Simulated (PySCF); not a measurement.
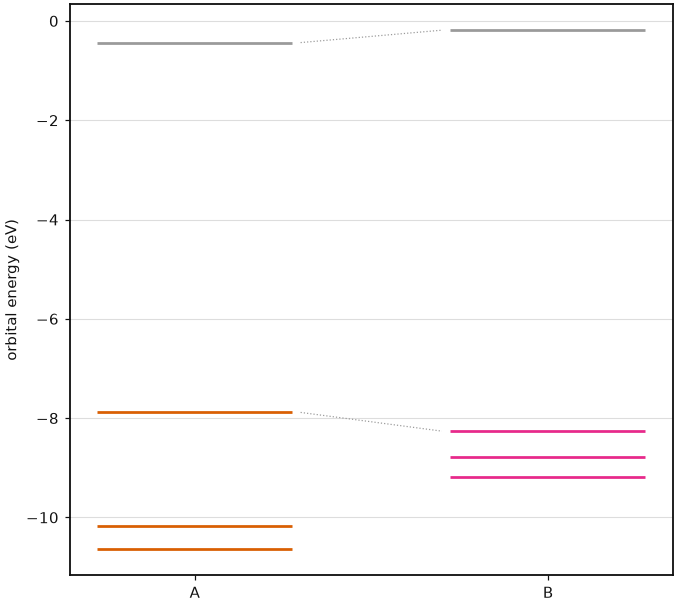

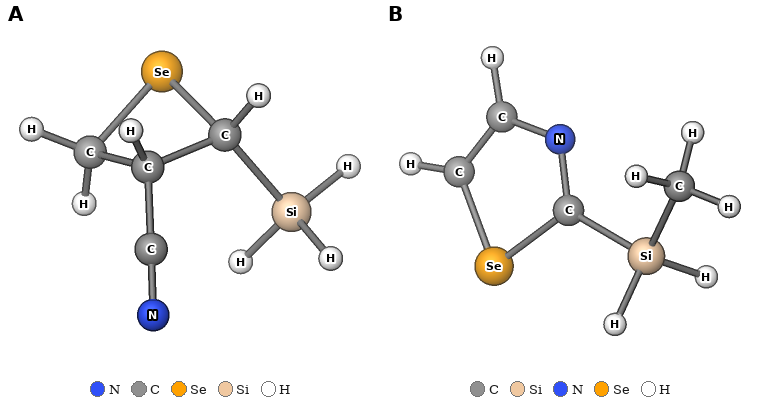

Related molecules: A is C₄H₇NSeSi, SMILES N#C[C@@H]1C[Se][C@@H]1[SiH3]; B is C₄H₇NSeSi, SMILES C[SiH2]c1ncc[se]1. Frontier orbital energies, CAM-B3LYP/def2-SVPD in PySCF, at a GFN2-xTB geometry (no frequency check); drawn are at most three filled levels and, in grey, the LUMO with any level within 0.03 eV of it; dotted lines join the HOMOs and the LUMOs.

What does the change do to the frontier levels?

From A to B the HOMO falls by 0.38 eV and the LUMO rises by 0.25 eV, so the separation goes from 7.45 to 8.08 eV.

Caveats, for all or some of the runs: one conformer of a flexible molecule; spin-orbit coupling is left out, and with Se it can shift these levels and split any degenerate set; the tight-binding geometry is rougher than a DFT one and adds to the error.

Timing: of two timed runs behind this (TDDFT CAM-B3LYP/def2-SVPD; inputs of 14 atoms), the shorter took 1.8 min of wall time and the longer 2 min, on one thread of Arm Neoverse N1. The hosts were shared with other jobs.
